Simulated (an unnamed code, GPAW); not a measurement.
**STM contrast on 1T-TiSSe monolayer**

Wanted: filled- and empty-state images of 1T-TiSSe monolayer, with its work function.

Program: GPAW 26.7.0 and the unnamed code. Level of theory: unnamed-code plane waves; layer without images along its normal, relaxation of atoms and in-plane cell, in the first sound run; inputs show where later runs differ. Results are calculated unless marked as measured.

## 1. The structure

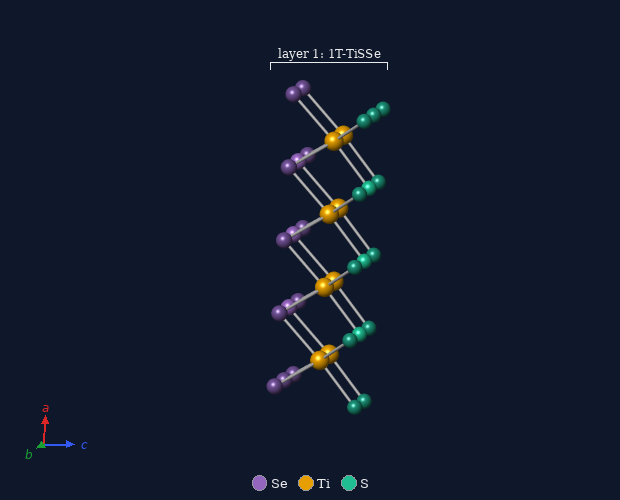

The cell as given, from the side, with the c axis across the page (selenium purple, titanium orange, sulfur teal). 3×1×1 cells are drawn. Some periodic images of atoms are drawn too.

The cell holds 3 atoms: 1 Se, 1 Ti and 1 S. Its edges and angles: a = 3.475 Å, b = 3.475 Å, c = 19.255 Å, α = 90.0°, β = 90.0°, γ = 120.0°. Vacuum lies along c.

As a file:

```cif
data_structure
_symmetry_space_group_name_H-M 'P 1'
_symmetry_Int_Tables_number 1
_cell_length_a 3.4750
_cell_length_b 3.4750
_cell_length_c 19.2548
_cell_angle_alpha 90.000
_cell_angle_beta 90.000
_cell_angle_gamma 120.000
_cell_volume 201.36
loop_
_atom_site_label
_atom_site_type_symbol
_atom_site_fract_x
_atom_site_fract_y
_atom_site_fract_z
_atom_site_occupancy
Se1 Se 0.66667 0.33333 0.41548 1
Ti2 Ti 0.00000 0.00000 0.50619 1
S3 S 0.33333 0.66667 0.58452 1
```

## 2. Relaxation

Forces are removed first; all later runs use this geometry.

input.yaml

```yaml
crystal:
  lattice:
    - [3.475, 0.0, 0.0]
    - [-1.7375, 3.0094382782, 0.0]
    - [0.0, 0.0, 19.2548114519]
  atoms:
    - { symbol: Se, position: [0.6666666667, 0.3333333333, 0.4154805681] }
    - { symbol: Ti, position: [0.0, 0.0, 0.5061870938] }
    - { symbol: S, position: [0.3333333333, 0.6666666667, 0.5845194319] }
  periodic: [true, true, false]
kpoints:
  mp_grid: { grid: [9, 9, 1] }
hamiltonian:
  xc: pbe
scf:
  occupations: { method: fermi_dirac, width: 0.05 }
relax:
  f_tol: 0.01
  max_steps: 90
  cell: {}
```

Started as:

```bash
dft run input.yaml --threads 4 --pin off --max-ram 8192MiB --backend cpu --events-out ev --progress --plain --runs-dir out
```

Numbers of over 12 decimals in the logs are rounded to 6 here.

The log of the run:

```text
Warning: crystal.periodic: the lattice vector that does not repeat stood 0.000° off the slab's normal, 19.255 Å along it as the deck builds it. The run solves the slab on a vector along the normal, 30.310 Å long, with every atom where it was (on the deck's vector they left 16.00 Å outside them, and the widest stretch free of ions among them is 1.75 Å). A fractional position that the run reports is one of the run's ce [...]
crystal.periodic: the lattice vector that does not repeat stood 0.000° off the slab's normal, 19.255 Å along it as the deck builds it. The run solves the slab on a vector along the normal, 30.310 Å long, with every atom where it was (on the deck's vector they left 16.00 Å outside them, and the widest stretch free of ions among them is 1.75 Å). A fractional position that the run reports is one of the run's cell, which [...]
Engine: dft, aarch64-unknown-linux-gnu
Pseudopotentials: kind: paw
Pseudopotential: Se, paw, valence charge 16, recommended cutoff 420 eV (normal), Se.paw
Pseudopotential: Ti, paw, valence charge 12, recommended cutoff 420 eV (normal), Ti.paw
Pseudopotential: S, paw, valence charge 6, recommended cutoff 420 eV (normal), S.paw
Functional definition: PBE
  parameter kappa = 0.804
  parameter beta = 0.066725
  exchange = pbe_x(kappa = kappa, mu = beta*pi^2/3)
  correlation = pbe_c(beta = beta)
Crystal: 3 atoms, lattice volume = 316.972 Å³
Basis set: ecut = 420 eV, 6179 PW (Γ), exchange–correlation on 48×48×432 points (8 copies of the dense FFT grid, shifted against one another)
Bands: 21, of which v1, the nominal top of the filled ones, is band 17 counted from 1 (16 counted from 0)
Symmetry: 6 space group operations
Space group: P3m1 (ITA 156), of the structure as read, at distance tolerance 6.8e-5 Å
k-points: 12 of 81 (time reversal used)
Non-local potential: Se, projectors of the file, l = 0: 2, l = 1: 2, l = 2: 3, l = 3: 1
Non-local potential: Ti, projectors of the file, l = 0: 3, l = 1: 2, l = 2: 3, l = 3: 1
Non-local potential: S, projectors of the file, l = 0: 2, l = 1: 2, l = 2: 2
PAW form: soft (Blöchl's): semilocal exchange-correlation on the pseudo side does not see the compensation charge
PAW one-centre angular grid: Se, 590 points (default); XC on 64 Gauss nodes
PAW one-centre angular grid: Ti, 590 points (default); XC on 64 Gauss nodes
PAW one-centre angular grid: S, 110 points (default); XC on 64 Gauss nodes
Initial density: superposition of atomic densities (neutral atoms: chi_scale 0, normalization atom), corrected by the library's trained network
Initial wavefunctions: pseudopotential atomic-orbital guess
Functional: x = pbe(κ = 0.804, μ = 0.219515), c = pbe(β = 0.066725)
SCF iter   1: F=—  HF=-8874.260844 eV  |F-HF|=—  |Δ(HF+E_count)|=         —  Δρ=1.96e-3  dr2=1.70e-1  ethr=1.77e-3  ⟨swp⟩=10.6  Hψ=1610  notcnv=0
preconditioner: auto → LDOS  [metal: Δε(μ)=0.079 eV  Ē_g=6.474 eV  σ=0.050 eV  W_gap=0.34  n_scr=18 (ndim 8)  ℏωp=8.3 eV  f_vac=0.768  D(μ)=1.31/eV (n_scr^D=8)  β→1.0]
SCF iter   2: F=—  HF=-8874.260800 eV  |F-HF|=—  |Δ(HF+E_count)|=   4.36e-5  Δρ=2.23e-3  dr2=1.61e-1  ethr=5.00e-4  ⟨swp⟩=2.8  Hψ=443  notcnv=0
SCF iter   3: F=—  HF=-8874.249096 eV  |F-HF|=—  |Δ(HF+E_count)|=   1.17e-2  Δρ=5.00e-4  dr2=5.04e-3  ethr=4.72e-4  ⟨swp⟩=2.1  Hψ=341  notcnv=0
SCF iter   4: F=—  HF=-8874.248665 eV  |F-HF|=—  |Δ(HF+E_count)|=   4.31e-4  Δρ=9.92e-5  dr2=5.40e-5  ethr=1.48e-5  ⟨swp⟩=2.7  Hψ=371  notcnv=0
SCF iter   5: F=—  HF=-8874.248785 eV  |F-HF|=—  |Δ(HF+E_count)|=   1.20e-4  Δρ=2.98e-5  dr2=1.97e-6  ethr=1.59e-7  ⟨swp⟩=3.4  Hψ=495  notcnv=0
SCF iter   6: F=—  HF=-8874.248791 eV  |F-HF|=—  |Δ(HF+E_count)|=   6.22e-6  Δρ=1.24e-5  dr2=7.77e-7  ethr=5.79e-9  ⟨swp⟩=2.9  Hψ=544  notcnv=0
SCF iter   7: F=-8874.248792 eV  HF=-8874.248792 eV  |F-HF|=7.76e-8  |Δ(HF+E_count)|=   5.56e-7  Δρ=2.51e-6  dr2=2.95e-8  ethr=2.94e-10  ⟨swp⟩=4.3  Hψ=1340  notcnv=0
SCF 1 converged in 7 iterations: F = -8874.248792 eV  dr2 = 2.95e-8
  greatest PAW one-centre occupation: 1.000 electrons in one spin orbital (limit 2), on the Se atom at site 0 (counted from 0), in its partial waves of l = 2
relax step   1: F+E_penalty+E_count = -8874.24879208 eV  Δ(F+E_penalty+E_count) = +0.000e0 eV  max|allowed force component| = 1.601e0 eV/Å  Δτ_max = 0.0000 Å  P = -2.949 N/m  Ω = 316.972 Å³  fix = [c, alpha, beta]  reactions: c -0.000 N/m  (7 SCF iters, dr2 threshold 1.00e-7 eV, accepted)
Crystal: 3 atoms, lattice volume = 317.246 Å³
Initial density: handed on by an earlier stage of this run
Initial wavefunctions: those handed on with the density
iter 1 solved again at ethr=8.35e-4 eV; its pass at ethr=3.10e-3 eV (dr2=2.84e-1 eV) is discarded
SCF iter   1: F=—  HF=-8874.473254 eV  |F-HF|=—  |Δ(HF+E_count)|=         —  Δρ=5.95e-3  dr2=2.93e-1  ethr=8.35e-4  ⟨swp⟩=1.8  Hψ=1853  notcnv=0
preconditioner: auto → LDOS  [insulator: Δε(μ)=0.474 eV  Ē_g=6.773 eV  σ=0.050 eV  W_gap=0.72  n_scr=18 (ndim 8)  ℏωp=8.3 eV  f_vac=0.782  D(μ)=0.75/eV (n_scr^D=6)  ε∞_Penn≈2.5  β→1.0]
SCF iter   2: F=—  HF=-8874.528880 eV  |F-HF|=—  |Δ(HF+E_count)|=   5.56e-2  Δρ=9.55e-3  dr2=7.95e-1  ethr=8.35e-4  ⟨swp⟩=3.7  Hψ=495  notcnv=0  recentre
SCF iter   3: F=—  HF=-8874.437378 eV  |F-HF|=—  |Δ(HF+E_count)|=   9.15e-2  Δρ=2.02e-3  dr2=3.72e-2  ethr=8.35e-4  ⟨swp⟩=3.1  Hψ=480  notcnv=0
SCF iter   4: F=—  HF=-8874.433386 eV  |F-HF|=—  |Δ(HF+E_count)|=   3.99e-3  Δρ=3.86e-4  dr2=8.38e-4  ethr=1.09e-4  ⟨swp⟩=2.6  Hψ=434  notcnv=0
SCF iter   5: F=—  HF=-8874.433480 eV  |F-HF|=—  |Δ(HF+E_count)|=   9.43e-5  Δρ=1.15e-4  dr2=6.03e-5  ethr=2.46e-6  ⟨swp⟩=3.5  Hψ=512  notcnv=0
SCF iter   6: F=—  HF=-8874.433579 eV  |F-HF|=—  |Δ(HF+E_count)|=   9.83e-5  Δρ=4.31e-5  dr2=3.36e-6  ethr=1.77e-7  ⟨swp⟩=3.1  Hψ=445  notcnv=0
SCF iter   7: F=—  HF=-8874.433583 eV  |F-HF|=—  |Δ(HF+E_count)|=   4.31e-6  Δρ=1.91e-5  dr2=1.36e-6  ethr=9.88e-9  ⟨swp⟩=3.1  Hψ=546  notcnv=0
SCF iter   8: F=-8874.433583 eV  HF=-8874.433583 eV  |F-HF|=1.80e-8  |Δ(HF+E_count)|=   8.28e-9  Δρ=6.54e-6  dr2=1.25e-7  ethr=8.82e-10  ⟨swp⟩=4.2  Hψ=1374  notcnv=0
SCF 2 converged in 8 iterations: F = -8874.433583 eV  dr2 = 1.25e-7
relax step   2: F+E_penalty+E_count = -8874.43358292 eV  Δ(F+E_penalty+E_count) = -1.848e-1 eV  max|allowed force component| = 8.321e-1 eV/Å  Δτ_max = 0.1949 Å  P = +1.008 N/m  Ω = 317.246 Å³  energy of the carried Pulay correction = -3.096e-6 eV  fix = [c, alpha, beta]  reactions: c +0.000 N/m  (8 SCF iters, dr2 threshold 3.00e-7 eV, accepted)
Crystal: 3 atoms, lattice volume = 316.858 Å³
iter 1 solved again at ethr=6.89e-5 eV; its pass at ethr=3.10e-3 eV (dr2=2.34e-2 eV) is discarded
SCF iter   1: F=—  HF=-8874.470281 eV  |F-HF|=—  |Δ(HF+E_count)|=         —  Δρ=1.88e-3  dr2=2.21e-2  ethr=6.89e-5  ⟨swp⟩=2.0  Hψ=1713  notcnv=0
preconditioner: auto → LDOS  [insulator: Δε(μ)=0.367 eV  Ē_g=6.835 eV  σ=0.050 eV  W_gap=0.70  n_scr=18 (ndim 8)  ℏωp=8.3 eV  f_vac=0.776  D(μ)=0.73/eV (n_scr^D=6)  ε∞_Penn≈2.5  β→1.0]
SCF iter   2: F=—  HF=-8874.481438 eV  |F-HF|=—  |Δ(HF+E_count)|=   1.12e-2  Δρ=3.68e-3  dr2=1.44e-1  ethr=6.50e-5  ⟨swp⟩=3.5  Hψ=521  notcnv=0  recentre
SCF iter   3: F=—  HF=-8874.468414 eV  |F-HF|=—  |Δ(HF+E_count)|=   1.30e-2  Δρ=9.78e-4  dr2=8.19e-3  ethr=6.50e-5  ⟨swp⟩=2.9  Hψ=419  notcnv=0
SCF iter   4: F=—  HF=-8874.467674 eV  |F-HF|=—  |Δ(HF+E_count)|=   7.39e-4  Δρ=1.88e-4  dr2=1.07e-4  ethr=2.41e-5  ⟨swp⟩=2.4  Hψ=382  notcnv=0
SCF iter   5: F=—  HF=-8874.467732 eV  |F-HF|=—  |Δ(HF+E_count)|=   5.81e-5  Δρ=4.56e-5  dr2=1.41e-5  ethr=3.14e-7  ⟨swp⟩=3.5  Hψ=518  notcnv=0
SCF iter   6: F=—  HF=-8874.467733 eV  |F-HF|=—  |Δ(HF+E_count)|=   6.25e-8  Δρ=1.68e-5  dr2=5.39e-7  ethr=4.14e-8  ⟨swp⟩=2.9  Hψ=417  notcnv=0
SCF iter   7: F=-8874.467734 eV  HF=-8874.467734 eV  |F-HF|=1.56e-7  |Δ(HF+E_count)|=   1.11e-6  Δρ=3.44e-6  dr2=2.85e-8  ethr=8.82e-10  ⟨swp⟩=6.8  Hψ=1101  notcnv=0
SCF 3 converged in 7 iterations: F = -8874.467734 eV  dr2 = 2.85e-8
relax step   3: F+E_penalty+E_count = -8874.46773382 eV  Δ(F+E_penalty+E_count) = -3.415e-2 eV  max|allowed force component| = 1.720e-1 eV/Å  Δτ_max = 0.0623 Å  P = -0.222 N/m  Ω = 316.858 Å³  energy of the carried Pulay correction = +1.284e-6 eV  fix = [c, alpha, beta]  reactions: c -0.000 N/m  (7 SCF iters, dr2 threshold 3.00e-7 eV, accepted)
[...]
relax step   4: F+E_penalty+E_count = -8874.46930981 eV  Δ(F+E_penalty+E_count) = -1.576e-3 eV  max|allowed force component| = 6.117e-2 eV/Å  Δτ_max = 0.0080 Å  P = -0.035 N/m  Ω = 316.613 Å³  energy of the carried Pulay correction = +4.064e-6 eV  fix = [c, alpha, beta]  reactions: c -0.000 N/m  (6 SCF iters, dr2 threshold 3.00e-7 eV, accepted)
[...]
relax step   5: F+E_penalty+E_count = -8874.46948499 eV  Δ(F+E_penalty+E_count) = -1.752e-4 eV  max|allowed force component| = 4.217e-3 eV/Å  Δτ_max = 0.0035 Å  P = +0.010 N/m  Ω = 316.672 Å³  energy of the carried Pulay correction = +3.392e-6 eV  fix = [c, alpha, beta]  reactions: c +0.000 N/m  (5 SCF iters, dr2 threshold 2.34e-7 eV, accepted)
Initial wavefunctions: pseudopotential atomic-orbital guess (no wavefunctions were taken with the density)
iter 1 solved again at ethr=9.54e-7 eV; its pass at ethr=3.10e-3 eV (dr2=3.24e-4 eV) is discarded
SCF iter   1: F=—  HF=-8874.469400 eV  |F-HF|=—  |Δ(HF+E_count)|=         —  Δρ=4.22e-6  dr2=4.97e-8  ethr=9.54e-7  ⟨swp⟩=5.0  Hψ=2562  notcnv=0
eigensolver tolerance schedule: the retry pair's looser diagonalisation over-reported the residual by 6517.96 of it (diagonalisation noise at an unbounded share of the residual, at the tolerance the schedule requests for it); recorded, not acted on — ethr = c·dr2/N_el stays at c = 1.0e-1
preconditioner: auto → LDOS  [insulator: Δε(μ)=0.360 eV  Ē_g=6.825 eV  σ=0.050 eV  W_gap=0.70  n_scr=18 (ndim 8)  ℏωp=8.3 eV  f_vac=0.777  D(μ)=0.73/eV (n_scr^D=6)  ε∞_Penn≈2.5  β→1.0]
SCF iter   2: F=—  HF=-8874.469480 eV  |F-HF|=—  |Δ(HF+E_count)|=   7.97e-5  Δρ=2.09e-6  dr2=1.61e-8  ethr=1.46e-10  ⟨swp⟩=4.9  Hψ=821  notcnv=0
SCF iter   3: F=—  HF=-8874.469480 eV  |F-HF|=—  |Δ(HF+E_count)|=   1.57e-8  Δρ=8.49e-7  dr2=6.29e-9  ethr=4.73e-11  ⟨swp⟩=3.6  Hψ=564  notcnv=0
SCF iter   4: F=—  HF=-8874.469480 eV  |F-HF|=—  |Δ(HF+E_count)|=   1.29e-8  Δρ=7.09e-7  dr2=1.03e-8  ethr=1.85e-11  ⟨swp⟩=2.5  Hψ=358  notcnv=0
SCF iter   5: F=—  HF=-8874.469480 eV  |F-HF|=—  |Δ(HF+E_count)|=  9.30e-10  Δρ=2.60e-7  dr2=1.24e-9  ethr=1.85e-11  ⟨swp⟩=2.3  Hψ=334  notcnv=0
SCF iter   6: F=—  HF=-8874.469480 eV  |F-HF|=—  |Δ(HF+E_count)|=  2.13e-10  Δρ=1.33e-7  dr2=2.35e-10  ethr=3.65e-12  ⟨swp⟩=2.0  Hψ=342  notcnv=0
SCF iter   7: F=-8874.469480 eV  HF=-8874.469480 eV  |F-HF|=1.40e-10  |Δ(HF+E_count)|=  1.35e-10  Δρ=3.50e-8  dr2=1.32e-11  ethr=1.00e-12  ⟨swp⟩=8.2  Hψ=1575  notcnv=0
SCF 6 converged in 7 iterations: F = -8874.469480 eV  dr2 = 1.32e-11
relax step   6: F+E_penalty+E_count = -8874.46947996 eV  Δ(F+E_penalty+E_count) = +5.029e-6 eV  max|allowed force component| = 4.218e-3 eV/Å  Δτ_max = 0.0000 Å  P = +0.011 N/m  Ω = 316.672 Å³  fix = [c, alpha, beta]  reactions: c +0.000 N/m  stress off target by 1.13e-2 N/m on what of the cell is left free  SCF on the basis re-selected at this cell (its energy is not comparable with the rows above)  (7 SCF iters)
basis re-selected at this cell: Δ(F+E_penalty+E_count) = +5.029e-6 eV, ΔP = +0.001 N/m vs the last step (what re-selecting the basis moved, of the pressure what is left beyond the Pulay correction that the steps carried, after the strain that the cell walked since its last selection, with what the two solves' SCF thresholds leave and, on support functions, any second-order correction that the steps lacked; it is no m [...]
SCF converged after 7 iterations
Free energy (F): -8874.469480 eV
Harris-Foulkes:  -8874.469480 eV  (|F-HF|=1.40e-10)
Internal energy: -8874.463637 eV  (E = F + TS)
E sigma→0 (E₀):  -8874.466558 eV
Entropy (-TS):   -0.005843 eV (-1.948 meV/atom)
Fermi energy:    -5.455328 eV
--- Per-component energies (eV) ---
  E_band       = -1059.685892
  E_kinetic    = 496.637086
  E_local      = -65146.831993  (includes V_loc(G=0)·N_el)
  E_nonlocal   = -561.123306
  E_hartree    = 32207.309197
  E_xc         = -299.310982
  E_vxc        = -308.180529  (∫ρ·V_xc dr)
  E_paw        = -3557.930287  (= ΣΔE_a)
  E_vpaw       = 45.194943  (= ΣTr[D̂ρ^β])
  E_aug_tail   = -0.000484  (compensation charges beyond the density's cutoff)
  E_ewald      = 27986.787132
  E_smearing   = -0.005843  (= −TS)
  E_closure    = 0.000000  (closes the sum)
  Σ components = -8874.469480   (vs F -8874.469480, Δ=0.00e0)
--- Forces (eV/Å), atoms counted from 1 ---
  atom   1  Se    -0.00000000     0.00000000     0.00281217
  atom   2  Ti    -0.00000000    -0.00000000    -0.00421858
  atom   3  S      0.00000000    -0.00000000     0.00140581
  max |Σ_I F_I| component: 5.99e-7 eV/Å
--- 2D stress c σ (N/m, compression-positive) ---
        0.011342      -0.000000       0.000000
       -0.000000       0.011342       0.000000
        0.000000       0.000000       0.000000
  P = ½ c Tr σ = 0.0113 N/m
--- Relaxed structure (5 steps of the walk, 5 accepted, 1 SCFs on fresh bases) ---
  F+E_penalty+E_count = -8874.46947996 eV   max|allowed force component| = 4.218e-3 eV/Å   (the final SCF, on the basis selected at the relaxed cell)
  cell:  # Å, volume = 316.6722 Å³
    - [3.473357, 0.0, 0]
    - [-1.736678, 3.008015, 0]
    - [0, 0, 30.309623]
  atoms:
    - { symbol: Se, position: [0.666667, 0.333333, 0.268413] }
    - { symbol: Ti, position: [6.208798651068958e-19, 0, 0.322121] }
    - { symbol: S, position: [0.333333, 0.666667, 0.366302] }
```

Elapsed: 13 s, on 4 threads of Arm Neoverse V1, shared host; peak memory 0.59 GiB; 47 s of CPU time.

Relaxation path:

```csv
step,energy less that of the first step (eV),largest force component (eV/Å),volume (Å³)
1,0.0000,1.6008,316.97
2,-0.1848,0.8321,317.25
3,-0.2189,0.1720,316.86
4,-0.2205,0.0612,316.61
5,-0.2207,0.0042,316.67
6*,-0.2207,0.0042,316.67
```

Relaxation steps marked * repeat the geometry before them on a plane-wave basis chosen anew for their cell, so energy and pressure can jump there.

Forces are held to the 6 operations that the run works with; a distortion that breaks them can't arise in this run.

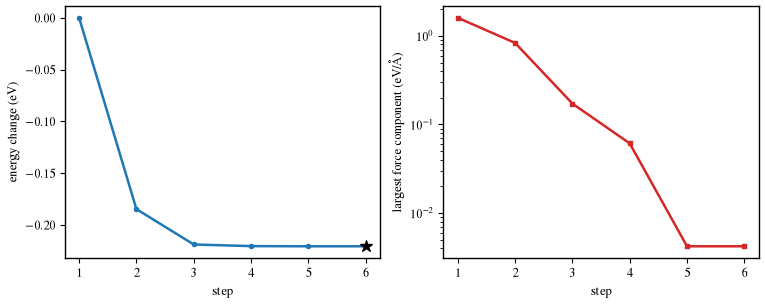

Energy and largest force along the relaxation. Stars mark steps on a basis chosen anew.

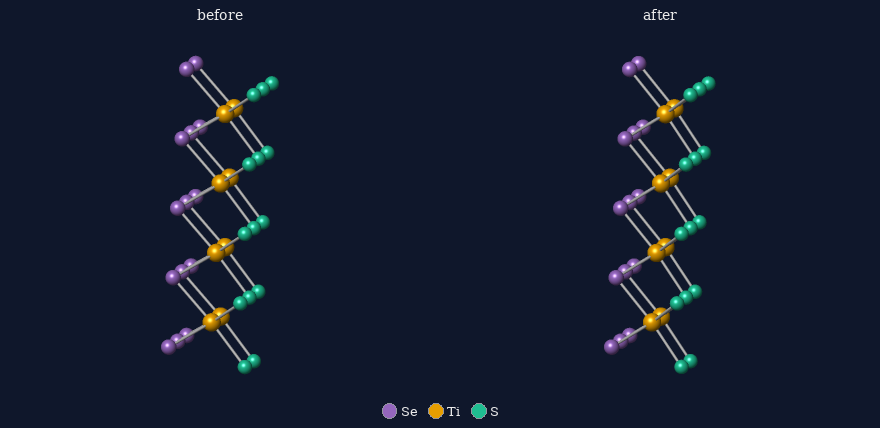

The structure before and after the relaxation, drawn at the same scale.

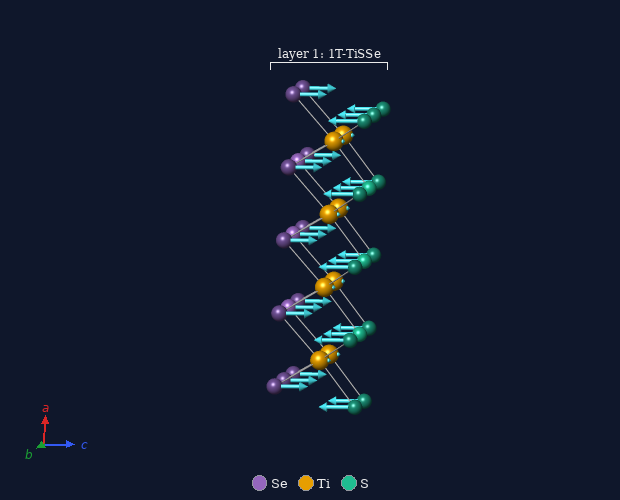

Displacements in the relaxation, exaggerated, measured against the changing cell; the longest in the cell stands for 0.15 Å. 3×1×1 cells are drawn. Some periodic images of atoms are drawn too.

```csv
cell as run,before,after,change
a (Å),3.475,3.473,-0.0 %
b (Å),3.475,3.473,-0.0 %
```

The atoms that moved most (Å, along periodic axes as changes of fractional coordinates times the final cell, across vacuum about the mean position):

```csv
atom,dx,dy,dz,length
S3,0.000,0.000,-0.152,0.152
Se1,0.000,0.000,0.135,0.135
Ti2,0.000,0.000,0.017,0.017
```

The relaxed structure:

```xyz
3
Lattice="3.4734 0.0000 0.0000 -1.7367 3.0080 0.0000 0.0000 0.0000 30.3096" Properties=species:S:1:pos:R:3
Se    1.7367    1.0027    8.1355
Ti    0.0000    0.0000    9.7634
S     0.0000    2.0053   11.1025
```

This step gave:

```yaml
free_energy: -8874.4695 eV
smearing_term_ts: 0.005843 eV
symmetry_operations: 6
```

The relaxation lowered the energy of the cell by 0.221 eV.

(Part 1 of 2 ends here.)

[Logs are printed without paths, hosts, clocks, repeated set-up lines and the standing remarks that a program may print on its own settings, such as how far it seeks lower states.]

[Hosts, paths, dates, database ids (printed as entryN), source tags and the programs' standing remarks are cut or masked in the printed files.]
